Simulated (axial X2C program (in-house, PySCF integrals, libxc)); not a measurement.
# Relativistic diatomic calculation for SgBe

SgBe, single determinant with M_S = 3 and |Λ| = 0. Computed at this level: PBE0, spin-free X2C-1e, Sg dyall-cv3z, Be dyall-cv3z (cores contracted) (axial X2C program (in-house, PySCF integrals, libxc)).

**Results in brief**

| quantity | value |
| --- | --- |
| outcome | converged |
| bond length rₑ | 2.286 Å |
| ωₑ | 550.0 cm⁻¹ |
| energy at the minimum | −40548.04034 hartree |
| depth below the fragments | 1.33 eV |
| largest ⟨S²⟩ along the curve | 12.03 |
| hardware | 1 CPU thread, shared host |
| wall time | 11 s |

**Input file**
```
{"zs": [106, 4], "q": 0, "bas": ["dyall-cv3z", "dyall-cv3z"], "levels": ["PBE0", "HF", "PBEsol"], "cc": true, "r0": 2.45, "thr": -1.0, "nmax": 90, "npts": 10, "nst": 2, "ntry": 6}
```

The line is the task of a batch: nuclear charges, charge, bases, the levels to run, a first guess of the distance and further settings. This report covers PBE0 without spin-orbit coupling. The log is that of the reference distance 2.279 Å, started from orbitals converged before.

Launched within a batch (the task file carries these settings):
```bash
python <driver script> task.json out
```

**Log**
```
spin-free X2C-1e  PBE0
basis functions 276  fitting functions 1190  grid points 5080
iter        total energy     max residual
   1     -40548.040334035     3.54e-06
   2     -40548.040334035     4.30e-06
converged
one-electron -54923.22426412  Coulomb 14920.29342002  exact exchange -157.85792669  xc functional -485.70313738  nuclear repulsion 98.45157412
```

**The points of the curve**

| R (Å) | E (hartree) | dipole (D; origin at the first atom, positive when the second is positive) | highest filled (eV) | lowest empty (eV) |
| --- | --- | --- | --- | --- |
| 1.983 | −40548.015830 | −2.00 | −5.10 | −2.15 |
| 2.074 | −40548.029727 | −1.96 | −5.11 | −2.22 |
| 2.142 | −40548.035882 | −1.91 | −5.13 | −2.27 |
| 2.211 | −40548.039212 | −1.83 | −5.14 | −2.33 |
| 2.279 | −40548.040334 | −1.73 | −5.14 | −2.40 |
| 2.359 | −40548.039488 | −1.60 | −5.14 | −2.47 |
| 2.438 | −40548.036939 | −1.45 | −5.13 | −2.55 |
| 2.541 | −40548.031923 | −1.24 | −5.10 | −2.65 |
| 2.666 | −40548.024231 | −0.98 | −5.06 | −2.77 |
| 2.849 | −40548.011891 | −0.63 | −4.98 | −2.93 |

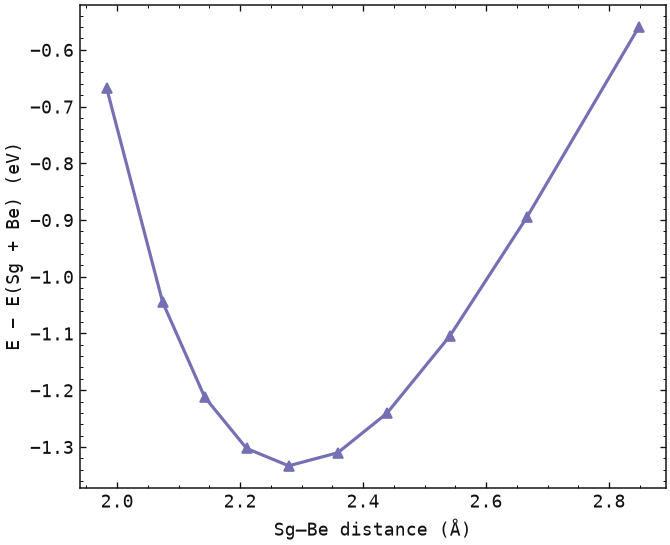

Figure 1. Energy at 10 bond lengths, for one set of occupations held fixed; the line joins the points. A polynomial of degree 6 through 9 points gives rₑ = 2.286 Å, ωₑ = 550.0 cm⁻¹, ωₑxₑ = 3.2 cm⁻¹ and Bₑ = 0.3698 cm⁻¹. The minimum lies 1.33 eV below Sg + Be, each computed as one determinant at the same level.

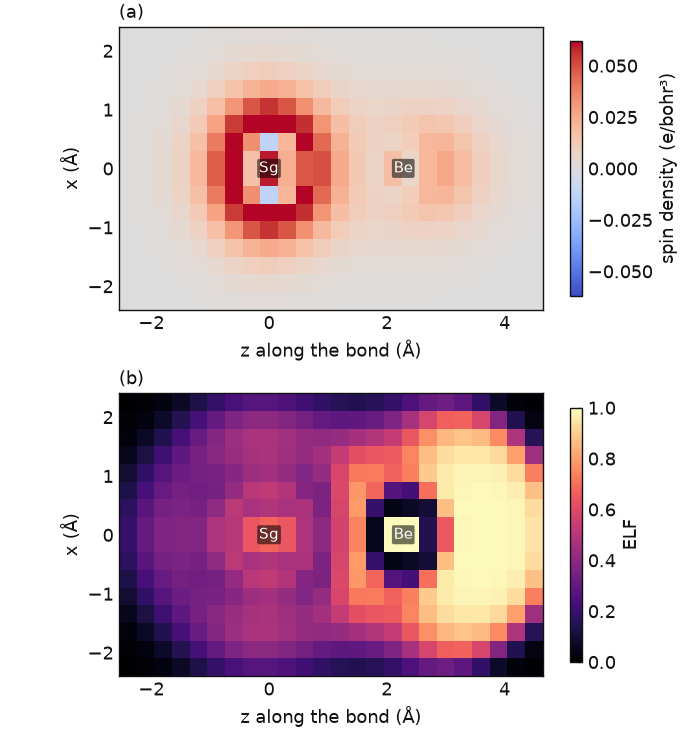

Figure 2. (a) spin density; (b) electron localisation function, in a plane that holds the axis, at 2.28 Å, on points 0.3 Å apart (one half computed, the other mirrored); the structure near the nuclei is finer than these points.

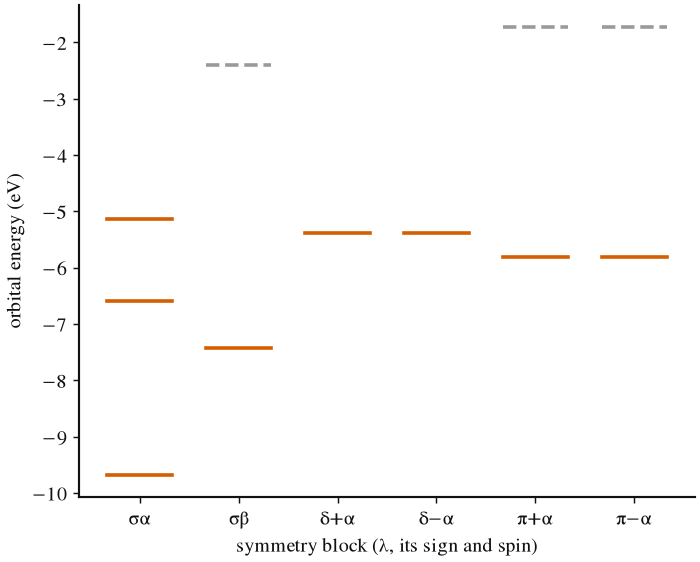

Figure 3. Orbital energies near the frontier at 2.28 Å, filled (solid) and empty (dashed); a label such as π−α means λ = −1 and α spin. The highest filled orbital (σα; 33 % Be p, 28 % Sg d) lies at −5.14 eV, the lowest empty one (σβ; 31 % Sg p, 23 % Sg s) at −2.40 eV.
